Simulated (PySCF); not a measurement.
## Excited-state calculation of C₅H₃F₅

- system: C₅H₃F₅, SMILES CC#CC(F)(F)C(F)(F)F
- method: TDDFT PBE0/def2-SVPD, vertical, gas phase, core orbitals frozen in the response (PySCF 2.14.0)

The geometry comes from this level: GFN2-xTB. It belongs to a series of runs on one base structure; here: PBE0/def2-SVPD; 6 states; level_shift 0.2; guess huckel.

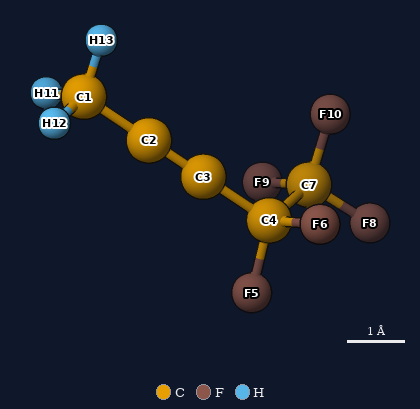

Fig. 1: The structure as given in the input (ball-and-stick view, seen at a tilt; atoms are numbered from 1 in the order of the input). Bond lengths as drawn: C–C 1.20 to 1.56 Å, C–F 1.33 to 1.36 Å and C–H 1.09 Å.

### Results in brief

| quantity | value |
| --- | --- |
| outcome | converged |
| total energy | −690.312479 hartree |
| HOMO | −8.74 eV |
| LUMO | −0.35 eV |
| dipole moment | 3.92 D |
| mean polarisability | 64.43 a.u. |
| lowest excitation | 6.31 eV |
| hardware | 1 CPU thread, shared host |
| wall time | 2.4 min |
| peak memory | 0.95 GiB |

Settings chosen away from the usual ones: PBE0/def2-SVPD; 6 states; level_shift 0.2; guess huckel.

### Input file
```
{"job": {"kind": "uv", "xc": "PBE0", "basis": "def2-SVPD", "nstates": 6, "ntriplets": 0, "tda": false, "scf": {"level_shift": 0.2, "guess": "huckel"}}, "charge": 0, "multiplicity": 1}
C     -2.695789     0.260740     0.529579
C     -1.352087     0.057830     0.068256
C     -0.226348    -0.110702    -0.311586
C      1.133918    -0.312124    -0.765350
F      1.449590     0.486911    -1.817292
F      1.352568    -1.585351    -1.184612
C      2.136766    -0.007124     0.385217
F      3.401677    -0.178758     0.016133
F      2.003031     1.253674     0.805050
F      1.906495    -0.802388     1.433165
H     -2.804335     1.278477     0.901178
H     -3.394311     0.098988    -0.289834
H     -2.915566    -0.439687     1.333775
```

The first line tells a small driver script what to run in PySCF; the rest is the geometry in Å.

Command:
```bash
OMP_NUM_THREADS=1 python <driver script> task.json out
```

### What the program printed
```
final grid: 130176 points
cycle   1  E = -686.9107086862  dE = -3.783e-01  |g| = 4.627e+00  |ddm| = 1.668e+01
cycle   2  E = -686.2248225249  dE =  6.859e-01  |g| = 4.528e+00  |ddm| = 3.732e+01
cycle   3  E = -690.2068980003  dE = -3.982e+00  |g| = 6.190e-01  |ddm| = 3.259e+01
cycle   4  E = -690.2732077098  dE = -6.631e-02  |g| = 4.022e-01  |ddm| = 3.008e+00
cycle   5  E = -690.3105520480  dE = -3.734e-02  |g| = 7.656e-02  |ddm| = 9.655e-01
cycle   6  E = -690.3123164119  dE = -1.764e-03  |g| = 1.898e-02  |ddm| = 3.487e-01
cycle   7  E = -690.3124635920  dE = -1.472e-04  |g| = 5.945e-03  |ddm| = 1.185e-01
cycle   8  E = -690.3124766438  dE = -1.305e-05  |g| = 2.805e-03  |ddm| = 4.448e-02
cycle   9  E = -690.3124789793  dE = -2.335e-06  |g| = 7.296e-04  |ddm| = 1.606e-02
cycle  10  E = -690.3124791814  dE = -2.022e-07  |g| = 2.395e-04  |ddm| = 5.735e-03
cycle  11  E = -690.3124792077  dE = -2.623e-08  |g| = 1.112e-04  |ddm| = 2.198e-03
cycle  12  E = -690.3124792127  dE = -5.008e-09  |g| = 3.754e-05  |ddm| = 7.048e-04
cycle  13  E = -690.3124792133  dE = -6.219e-10  |g| = 1.621e-05  |ddm| = 2.565e-04
level shift removed, Fock matrix diagonalised once more
converged SCF energy = -690.3124792133

Static polarisability (au): isotropic 64.433, principal 51.714 52.670 88.914

Singlet excitations
state   eV       nm        f      main configurations
  1   6.3069    196.6   0.00037   H->L 0.79, H-1->L+1 0.18
  2   6.5962    188.0   0.00146   H-1->L 0.52, H->L+1 0.46
  3   6.6297    187.0   0.00295   H-1->L+1 0.79, H->L 0.19
  4   7.8790    157.4   0.01020   H->L+2 0.95
  5   7.9164    156.6   0.00597   H-1->L+2 0.97
  6   8.7801    141.2   0.77751   H->L+1 0.33, H-1->L 0.26, H->L+3 0.25
```

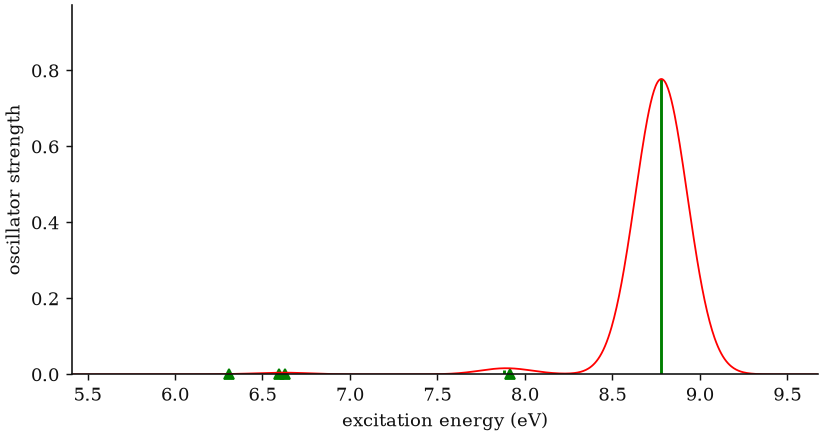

Fig. 2: Computed excitations as sticks (degenerate states added up, dark ones marked on the axis), with a Gaussian envelope of 0.35 eV full width at half maximum, scaled to the tallest. Of the 6 states the lowest lies at 6.31 eV (f = 0.000); the strongest line is at 8.78 eV, or 141 nm (f = 0.778).

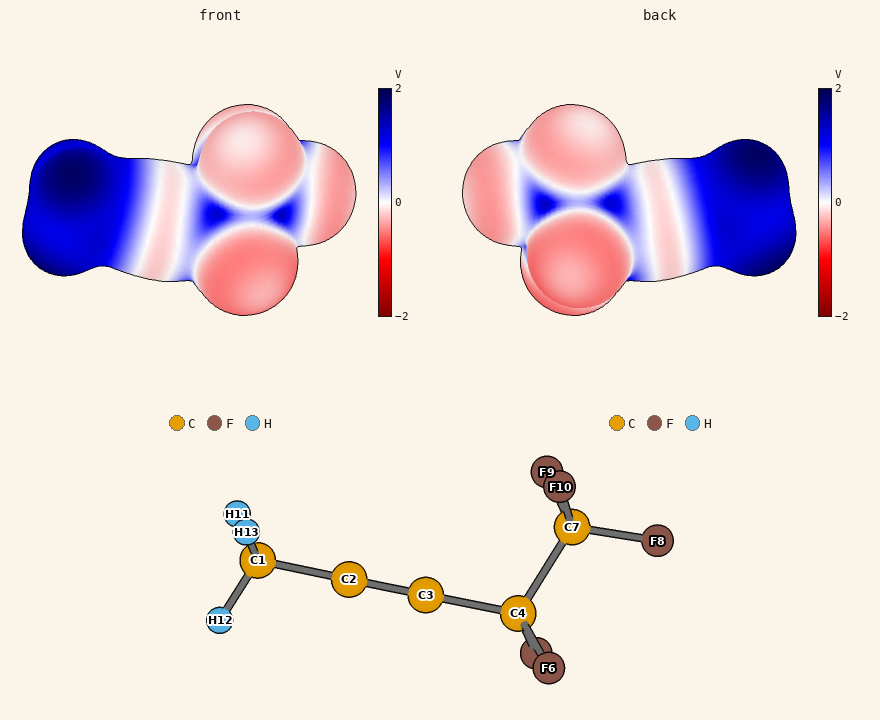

Fig. 3: The molecular electrostatic potential painted on the density surface at 0.004 e/bohr³, seen face on and from behind; the colour scale runs from red (negative) to blue (positive). The bare structure is drawn below in the same view. Its dipole moment is 3.92 D.

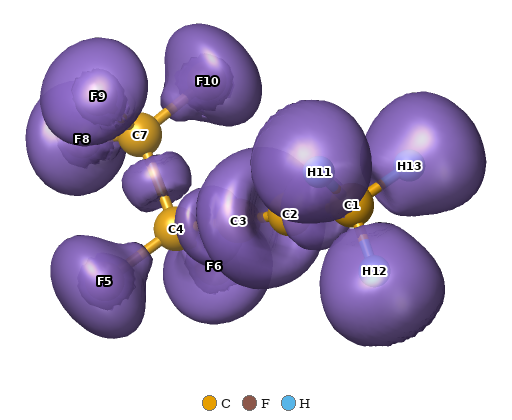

Fig. 4: Isosurface of the ELF at 0.75 (purple), seen at an oblique angle. Core shells and regions of very low density are left out. Values along the shortest contacts: C–C (1.20 Å): the ELF peaks at about 0.80 between the atoms; a double or triple bond.

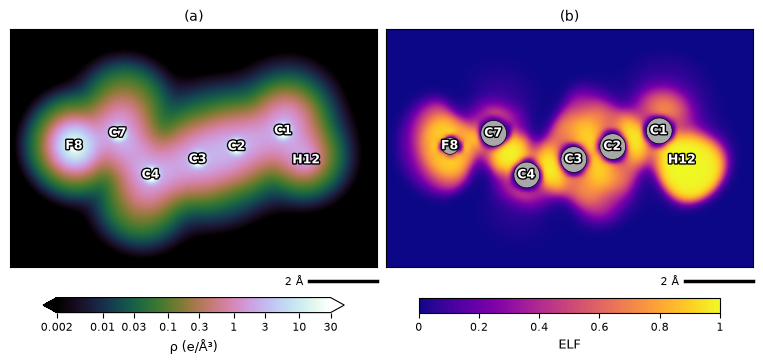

Fig. 5: (a) total electron density; (b) ELF on the plane of atoms C2, C1 and H12. Grey discs, where drawn, cover atomic cores. The plane passes through C, F and H nuclei. C–C (1.20 Å): ρ at the midpoint is about 2.7 e/Å³; the ELF peaks at about 0.80 between the atoms (a multiple bond by its length, whose ELF region spreads away from the axis).

Hardware used: one thread of Intel Xeon at 2.5 GHz. The machine was shared with other jobs.
